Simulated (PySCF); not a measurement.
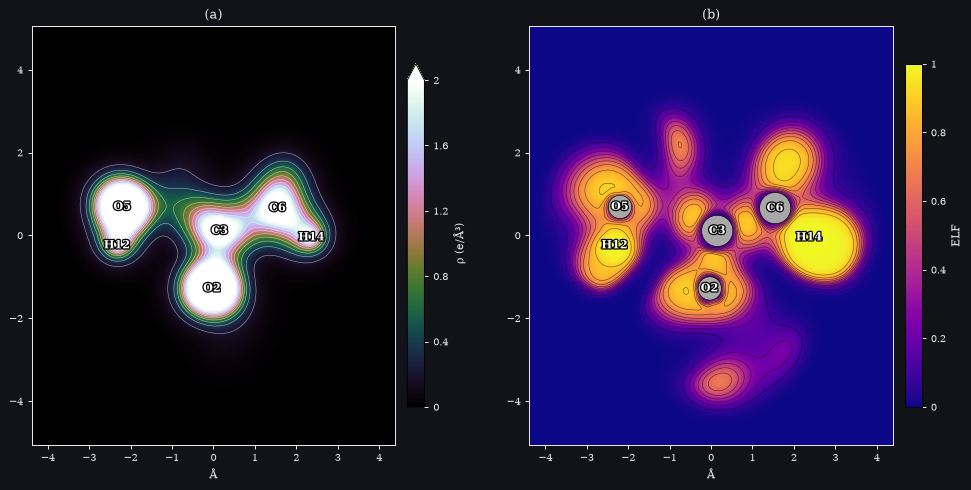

C₅H₉O₂ (SMILES [CH2]OC1(CO)CC1) (doublet). (a) electron density; (b) electron localisation function on the plane of atoms C3, C6 and H14. Grey discs cover the atomic cores in the ELF map.

Geometry: GFN2-xTB.

All numbers below come from UKS B3LYP, pcH-1 on C H O, non-relativistic, mean-field spin-orbit, GIAO (PySCF 2.14.0, density-fitted response routines).

Input file:

```
{"job": {"kind": "epr", "basis": "pcH-1"}, "charge": 0, "multiplicity": 2}
C     -1.607450    -0.473726     1.414643
O     -0.403335     0.154469     1.271624
C      0.132859     0.160961    -0.023298
C      0.744207    -1.180966    -0.398800
O      1.867137    -1.482147     0.389129
C     -0.516257     1.015703    -1.073717
C      0.790114     1.433922    -0.458722
H     -2.246885    -0.581625     0.557141
H     -2.003250    -0.411603     2.408210
H     -0.027544    -1.960442    -0.287445
H      1.090069    -1.166931    -1.433695
H      1.628876    -1.343484     1.314233
H     -0.524713     0.658168    -2.091419
H     -1.399712     1.567960    -0.791132
H      1.693057     1.359130    -1.043625
H      0.775229     2.259554     0.235459
```

Launched as:

```sh
OMP_NUM_THREADS=1 python probes_run.py task.json out
```

Q: Interpret the plot.

A: The plane passes through O, C and H nuclei. C–C (1.50 Å): ρ at the midpoint is about 1.6 e/Å³; the ELF peaks at about 0.90 between the atoms, as expected for localised, covalent bonding. O–H (0.97 Å): ρ at the midpoint is about 3.7 e/Å³; the ELF climbs to about 1 towards the hydrogen, as it does in any bond to H: an ordinary covalent bond to hydrogen. C–H (1.08 Å): ρ is about 2 e/Å³ halfway; the ELF climbs to about 1 towards the hydrogen; an ordinary covalent bond to hydrogen. The ELF also peaks beside O2 and O5, away from the bonds: non-bonding electrons, paired or unpaired.

The PySCF run behind this (16 atoms in its input) took 57 s on one thread of Arm Neoverse V1, with a peak memory of 0.96 GiB. The host was shared with other jobs, which can slow a run.
